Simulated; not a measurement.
## Run report: Ti$_{36}$O$_{71}$, nudged elastic band (part 1 of 4)

System: Ti$_{36}$O$_{71}$ (defect cell, 107 atoms in the cell).
Method: DFT, PBEsol, PAW, plane waves.

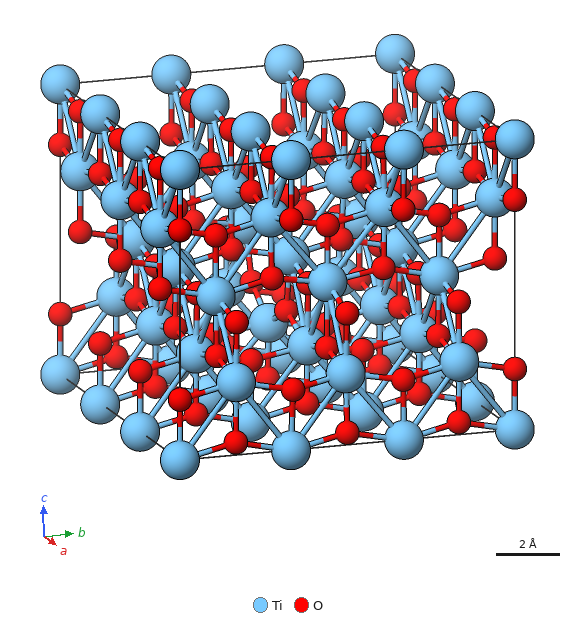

**Figure 1.** The starting structure (ball-and-stick view of the cell of the calculation, seen slightly off an axis). An atom can appear more than once, as a periodic image.

## Input file
```yaml
crystal:
  lattice:
    - [11.311282, 0.000005, -0.000027]
    - [0.000005, 11.311282, -0.000027]
    - [-0.000023, -0.000023, 9.548388]
  atoms:
    - { symbol: Ti, position: [0.999630, 0.999927, 0.000029] }
    - { symbol: Ti, position: [0.000470, 0.331335, 0.999312] }
    - { symbol: Ti, position: [0.000383, 0.668634, 0.999491] }
    - { symbol: Ti, position: [0.333131, 0.999958, 0.995394] }
    - { symbol: Ti, position: [0.333059, 0.327163, 0.995921] }
    - { symbol: Ti, position: [0.332950, 0.672727, 0.995914] }
    - { symbol: Ti, position: [0.666922, 0.999865, 0.999548] }
    - { symbol: Ti, position: [0.666140, 0.330422, 0.999300] }
    - { symbol: Ti, position: [0.666283, 0.669245, 0.999039] }
    - { symbol: Ti, position: [0.000416, 0.166954, 0.250757] }
    - { symbol: Ti, position: [0.984561, 0.500328, 0.241563] }
    - { symbol: Ti, position: [0.999953, 0.834057, 0.250830] }
    - { symbol: Ti, position: [0.333012, 0.165415, 0.249312] }
    - { symbol: Ti, position: [0.339666, 0.500395, 0.226090] }
    - { symbol: Ti, position: [0.332756, 0.835450, 0.249207] }
    - { symbol: Ti, position: [0.665978, 0.166568, 0.251007] }
    - { symbol: Ti, position: [0.661351, 0.500621, 0.242493] }
    - { symbol: Ti, position: [0.665529, 0.834450, 0.250814] }
    - { symbol: Ti, position: [0.164975, 0.000378, 0.749381] }
    - { symbol: Ti, position: [0.166283, 0.332159, 0.750927] }
    - { symbol: Ti, position: [0.166178, 0.668787, 0.750903] }
    - { symbol: Ti, position: [0.500503, 0.000345, 0.749098] }
    - { symbol: Ti, position: [0.499259, 0.331390, 0.750871] }
    - { symbol: Ti, position: [0.499204, 0.669164, 0.751098] }
    - { symbol: Ti, position: [0.832831, 0.000395, 0.750069] }
    - { symbol: Ti, position: [0.832817, 0.330102, 0.752075] }
    - { symbol: Ti, position: [0.832950, 0.670643, 0.751764] }
    - { symbol: Ti, position: [0.167722, 0.165999, 0.499222] }
    - { symbol: Ti, position: [0.147045, 0.499916, 0.508082] }
    - { symbol: Ti, position: [0.167528, 0.833639, 0.499003] }
    - { symbol: Ti, position: [0.499666, 0.166024, 0.498473] }
    - { symbol: Ti, position: [0.521077, 0.500061, 0.511112] }
    - { symbol: Ti, position: [0.499367, 0.833603, 0.498581] }
    - { symbol: Ti, position: [0.833982, 0.165971, 0.498724] }
    - { symbol: Ti, position: [0.834270, 0.499493, 0.511516] }
    - { symbol: Ti, position: [0.833522, 0.833327, 0.498702] }
    - { symbol: O, position: [0.000109, 0.000079, 0.208651] }
    - { symbol: O, position: [0.005852, 0.335466, 0.209226] }
    - { symbol: O, position: [0.005836, 0.664797, 0.209040] }
    - { symbol: O, position: [0.333220, 0.000124, 0.205427] }
    - { symbol: O, position: [0.337853, 0.331929, 0.201967] }
    - { symbol: O, position: [0.337885, 0.668367, 0.201992] }
    - { symbol: O, position: [0.667921, 0.000151, 0.208317] }
    - { symbol: O, position: [0.659996, 0.334078, 0.208317] }
    - { symbol: O, position: [0.659984, 0.666057, 0.208583] }
    - { symbol: O, position: [0.000545, 0.168835, 0.457805] }
    - { symbol: O, position: [0.995643, 0.500436, 0.451800] }
    - { symbol: O, position: [0.000465, 0.831828, 0.457702] }
    - { symbol: O, position: [0.332989, 0.165979, 0.456315] }
    - { symbol: O, position: [0.332854, 0.835082, 0.456297] }
    - { symbol: O, position: [0.666016, 0.170826, 0.458207] }
    - { symbol: O, position: [0.671758, 0.500327, 0.460316] }
    - { symbol: O, position: [0.665856, 0.829973, 0.458265] }
    - { symbol: O, position: [0.998950, 0.167185, 0.043223] }
    - { symbol: O, position: [0.999184, 0.500140, 0.041725] }
    - { symbol: O, position: [0.998961, 0.833263, 0.043072] }
    - { symbol: O, position: [0.331688, 0.165208, 0.039103] }
    - { symbol: O, position: [0.333198, 0.500308, 0.033060] }
    - { symbol: O, position: [0.331787, 0.835197, 0.039088] }
    - { symbol: O, position: [0.667089, 0.166751, 0.042593] }
    - { symbol: O, position: [0.661103, 0.500195, 0.043623] }
    - { symbol: O, position: [0.666864, 0.833539, 0.042730] }
    - { symbol: O, position: [0.999400, 0.999919, 0.791992] }
    - { symbol: O, position: [0.999551, 0.332505, 0.792787] }
    - { symbol: O, position: [0.999484, 0.667032, 0.792758] }
    - { symbol: O, position: [0.333138, 0.999793, 0.789920] }
    - { symbol: O, position: [0.333053, 0.332763, 0.790265] }
    - { symbol: O, position: [0.332994, 0.667065, 0.790345] }
    - { symbol: O, position: [0.666674, 0.999792, 0.791900] }
    - { symbol: O, position: [0.666757, 0.332780, 0.791643] }
    - { symbol: O, position: [0.666791, 0.667058, 0.791873] }
    - { symbol: O, position: [0.167313, 0.167150, 0.291353] }
    - { symbol: O, position: [0.201321, 0.500008, 0.326195] }
    - { symbol: O, position: [0.167155, 0.832595, 0.291389] }
    - { symbol: O, position: [0.499699, 0.164391, 0.292020] }
    - { symbol: O, position: [0.488693, 0.500304, 0.312553] }
    - { symbol: O, position: [0.499598, 0.835303, 0.291924] }
    - { symbol: O, position: [0.833396, 0.169454, 0.292105] }
    - { symbol: O, position: [0.828329, 0.500001, 0.284569] }
    - { symbol: O, position: [0.833243, 0.830342, 0.292155] }
    - { symbol: O, position: [0.165652, 0.000484, 0.956098] }
    - { symbol: O, position: [0.166350, 0.333242, 0.957661] }
    - { symbol: O, position: [0.166255, 0.667691, 0.957643] }
    - { symbol: O, position: [0.500111, 0.000472, 0.956107] }
    - { symbol: O, position: [0.499798, 0.331348, 0.956161] }
    - { symbol: O, position: [0.499767, 0.669533, 0.956211] }
    - { symbol: O, position: [0.833079, 0.000449, 0.957254] }
    - { symbol: O, position: [0.832598, 0.334726, 0.959166] }
    - { symbol: O, position: [0.832593, 0.665994, 0.959402] }
    - { symbol: O, position: [0.165804, 0.000143, 0.540638] }
    - { symbol: O, position: [0.171641, 0.335772, 0.542743] }
    - { symbol: O, position: [0.172381, 0.664579, 0.542876] }
    - { symbol: O, position: [0.500228, 0.000205, 0.540456] }
    - { symbol: O, position: [0.490139, 0.336844, 0.541047] }
    - { symbol: O, position: [0.490103, 0.663527, 0.540931] }
    - { symbol: O, position: [0.832466, 0.000087, 0.540690] }
    - { symbol: O, position: [0.834624, 0.333671, 0.543187] }
    - { symbol: O, position: [0.834455, 0.666635, 0.543501] }
    - { symbol: O, position: [0.165973, 0.166849, 0.706318] }
    - { symbol: O, position: [0.165292, 0.500031, 0.710872] }
    - { symbol: O, position: [0.165715, 0.833355, 0.706395] }
    - { symbol: O, position: [0.500722, 0.166992, 0.705748] }
    - { symbol: O, position: [0.502987, 0.500180, 0.711522] }
    - { symbol: O, position: [0.500757, 0.833147, 0.705606] }
    - { symbol: O, position: [0.833321, 0.166363, 0.707592] }
    - { symbol: O, position: [0.834178, 0.499985, 0.708671] }
    - { symbol: O, position: [0.833249, 0.833846, 0.707751] }
  symmetry: { detect: false }
kpoints:
  mp_grid: { grid: [1, 1, 1], shift: [0.25, 0.25, 0.25] }
hamiltonian:
  xc: pbesol
scf:
  occupations: { method: fermi_dirac, width: 0.01 }
neb:
  images: 5
  f_tol: 0.06
  max_iterations: 90
  relax_end_points: true
  final_atoms:
    - { symbol: Ti, position: [0.999630, 0.999927, 0.000029] }
    - { symbol: Ti, position: [0.000470, 0.331335, 0.999312] }
    - { symbol: Ti, position: [0.000383, 0.668634, 0.999491] }
    - { symbol: Ti, position: [0.333131, 0.999958, 0.995394] }
    - { symbol: Ti, position: [0.333059, 0.327163, 0.995921] }
    - { symbol: Ti, position: [0.332950, 0.672727, 0.995914] }
    - { symbol: Ti, position: [0.666922, 0.999865, 0.999548] }
    - { symbol: Ti, position: [0.666140, 0.330422, 0.999300] }
    - { symbol: Ti, position: [0.666283, 0.669245, 0.999039] }
    - { symbol: Ti, position: [0.000416, 0.166954, 0.250757] }
    - { symbol: Ti, position: [0.984561, 0.500328, 0.241563] }
    - { symbol: Ti, position: [0.999953, 0.834057, 0.250830] }
    - { symbol: Ti, position: [0.333012, 0.165415, 0.249312] }
    - { symbol: Ti, position: [0.339666, 0.500395, 0.226090] }
    - { symbol: Ti, position: [0.332756, 0.835450, 0.249207] }
    - { symbol: Ti, position: [0.665978, 0.166568, 0.251007] }
    - { symbol: Ti, position: [0.661351, 0.500621, 0.242493] }
    - { symbol: Ti, position: [0.665529, 0.834450, 0.250814] }
    - { symbol: Ti, position: [0.164975, 0.000378, 0.749381] }
    - { symbol: Ti, position: [0.166283, 0.332159, 0.750927] }
    - { symbol: Ti, position: [0.166178, 0.668787, 0.750903] }
    - { symbol: Ti, position: [0.500503, 0.000345, 0.749098] }
    - { symbol: Ti, position: [0.499259, 0.331390, 0.750871] }
    - { symbol: Ti, position: [0.499204, 0.669164, 0.751098] }
    - { symbol: Ti, position: [0.832831, 0.000395, 0.750069] }
    - { symbol: Ti, position: [0.832817, 0.330102, 0.752075] }
    - { symbol: Ti, position: [0.832950, 0.670643, 0.751764] }
    - { symbol: Ti, position: [0.167722, 0.165999, 0.499222] }
    - { symbol: Ti, position: [0.147045, 0.499916, 0.508082] }
    - { symbol: Ti, position: [0.167528, 0.833639, 0.499003] }
    - { symbol: Ti, position: [0.499666, 0.166024, 0.498473] }
    - { symbol: Ti, position: [0.521077, 0.500061, 0.511112] }
    - { symbol: Ti, position: [0.499367, 0.833603, 0.498581] }
    - { symbol: Ti, position: [0.833982, 0.165971, 0.498724] }
    - { symbol: Ti, position: [0.834270, 0.499493, 0.511516] }
    - { symbol: Ti, position: [0.833522, 0.833327, 0.498702] }
    - { symbol: O, position: [0.000109, 0.000079, 0.208651] }
    - { symbol: O, position: [0.005852, 0.335466, 0.209226] }
    - { symbol: O, position: [0.005836, 0.664797, 0.209040] }
    - { symbol: O, position: [0.333220, 0.000124, 0.205427] }
    - { symbol: O, position: [0.337853, 0.331929, 0.201967] }
    - { symbol: O, position: [0.337885, 0.668367, 0.201992] }
    - { symbol: O, position: [0.667921, 0.000151, 0.208317] }
    - { symbol: O, position: [0.659996, 0.334078, 0.208317] }
    - { symbol: O, position: [0.659984, 0.666057, 0.208583] }
    - { symbol: O, position: [0.000545, 0.168835, 0.457805] }
    - { symbol: O, position: [0.995643, 0.500436, 0.451800] }
    - { symbol: O, position: [0.000465, 0.831828, 0.457702] }
    - { symbol: O, position: [0.332989, 0.165979, 0.456315] }
    - { symbol: O, position: [0.332854, 0.835082, 0.456297] }
    - { symbol: O, position: [0.666016, 0.170826, 0.458207] }
    - { symbol: O, position: [0.671758, 0.500327, 0.460316] }
    - { symbol: O, position: [0.665856, 0.829973, 0.458265] }
    - { symbol: O, position: [0.998950, 0.167185, 0.043223] }
    - { symbol: O, position: [0.999184, 0.500140, 0.041725] }
    - { symbol: O, position: [0.998961, 0.833263, 0.043072] }
    - { symbol: O, position: [0.331688, 0.165208, 0.039103] }
    - { symbol: O, position: [0.333198, 0.500308, 0.033060] }
    - { symbol: O, position: [0.331787, 0.835197, 0.039088] }
    - { symbol: O, position: [0.667089, 0.166751, 0.042593] }
    - { symbol: O, position: [0.661103, 0.500195, 0.043623] }
    - { symbol: O, position: [0.666864, 0.833539, 0.042730] }
    - { symbol: O, position: [0.999400, 0.999919, 0.791992] }
    - { symbol: O, position: [0.999551, 0.332505, 0.792787] }
    - { symbol: O, position: [0.999484, 0.667032, 0.792758] }
    - { symbol: O, position: [0.333138, 0.999793, 0.789920] }
    - { symbol: O, position: [0.333053, 0.332763, 0.790265] }
    - { symbol: O, position: [0.332994, 0.667065, 0.790345] }
    - { symbol: O, position: [0.666674, 0.999792, 0.791900] }
    - { symbol: O, position: [0.666757, 0.332780, 0.791643] }
    - { symbol: O, position: [0.666791, 0.667058, 0.791873] }
    - { symbol: O, position: [0.167313, 0.167150, 0.291353] }
    - { symbol: O, position: [0.201321, 0.500008, 0.326195] }
    - { symbol: O, position: [0.167155, 0.832595, 0.291389] }
    - { symbol: O, position: [0.499699, 0.164391, 0.292020] }
    - { symbol: O, position: [0.488693, 0.500304, 0.312553] }
    - { symbol: O, position: [0.499598, 0.835303, 0.291924] }
    - { symbol: O, position: [0.833396, 0.169454, 0.292105] }
    - { symbol: O, position: [0.828329, 0.500001, 0.284569] }
    - { symbol: O, position: [0.833243, 0.830342, 0.292155] }
    - { symbol: O, position: [0.165652, 0.000484, 0.956098] }
    - { symbol: O, position: [0.166350, 0.333242, 0.957661] }
    - { symbol: O, position: [0.166255, 0.667691, 0.957643] }
    - { symbol: O, position: [0.500111, 0.000472, 0.956107] }
    - { symbol: O, position: [0.499798, 0.331348, 0.956161] }
    - { symbol: O, position: [0.499767, 0.669533, 0.956211] }
    - { symbol: O, position: [0.833079, 0.000449, 0.957254] }
    - { symbol: O, position: [0.832598, 0.334726, 0.959166] }
    - { symbol: O, position: [0.832593, 0.665994, 0.959402] }
    - { symbol: O, position: [0.165804, 0.000143, 0.540638] }
    - { symbol: O, position: [0.171641, 0.335772, 0.542743] }
    - { symbol: O, position: [0.172381, 0.664579, 0.542876] }
    - { symbol: O, position: [0.500228, 0.000205, 0.540456] }
    - { symbol: O, position: [0.333330, 0.500000, 0.457570] }
    - { symbol: O, position: [0.490103, 0.663527, 0.540931] }
    - { symbol: O, position: [0.832466, 0.000087, 0.540690] }
    - { symbol: O, position: [0.834624, 0.333671, 0.543187] }
    - { symbol: O, position: [0.834455, 0.666635, 0.543501] }
    - { symbol: O, position: [0.165973, 0.166849, 0.706318] }
    - { symbol: O, position: [0.165292, 0.500031, 0.710872] }
    - { symbol: O, position: [0.165715, 0.833355, 0.706395] }
    - { symbol: O, position: [0.500722, 0.166992, 0.705748] }
    - { symbol: O, position: [0.502987, 0.500180, 0.711522] }
    - { symbol: O, position: [0.500757, 0.833147, 0.705606] }
    - { symbol: O, position: [0.833321, 0.166363, 0.707592] }
    - { symbol: O, position: [0.834178, 0.499985, 0.708671] }
    - { symbol: O, position: [0.833249, 0.833846, 0.707751] }
```

Launch command:
```bash
dft run in.yaml --threads 4 --pin off --max-ram 61750MiB --runs-dir r --events-out ev --progress --plain --backend cuda --devices 0, --max-vram 37GiB
```

## The program's output
```
Pseudopotentials: kind: paw
Functional definition: PBEsol
  exchange = pbesol_x
  correlation = pbesol_c
NEB image 0
Crystal: 107 atoms, lattice volume = 1221.669 Å³
Basis set: ecut = 420 eV, 23803 PW (Γ), exchange–correlation on 160×160×128 points (8 copies of the dense FFT grid, shifted against one another)
Bands: 536, of which v1, the nominal top of the filled ones, is band 429 counted from 1 (428 counted from 0)
Symmetry: 1 space group operations
k-points: 1
Non-local potential: Ti, projectors of the file, l = 0: 3, l = 1: 2, l = 2: 3, l = 3: 1
Non-local potential: O, projectors of the file, l = 0: 2, l = 1: 2, l = 2: 1
PAW form: soft (Blöchl's): semilocal exchange-correlation on the pseudo side does not see the compensation charge
PAW frozen core: Ti, regenerated for the run's functional, and the local potential with it (the file was generated under x = pbe(κ = 0.804, μ = 0.2195149727645171), c = pbe(β = 0.06672455060314922))
PAW frozen core: O, regenerated for the run's functional, and the local potential with it (the file was generated under x = pbe(κ = 0.804, μ = 0.2195149727645171), c = pbe(β = 0.06672455060314922))
PAW one-centre angular grid: Ti, 590 points (default); XC on 64 Gauss nodes
PAW one-centre angular grid: O, 110 points (default); XC on 64 Gauss nodes
Initial density: superposition of atomic densities (neutral atoms: chi_scale 0, normalization atom), corrected by the library's trained network
Initial wavefunctions: pseudopotential atomic-orbital guess
Functional: x = pbesol(κ = 0.804, μ = 0.12345679012345678), c = pbesol(β = 0.046)
```

Cost: the PBEsol path search behind this (107 atoms in its input) took 6.4 min on one NVIDIA H100 GPU, with 4 threads of AMD EPYC 7R13. The host was shared, and the program was a development build.
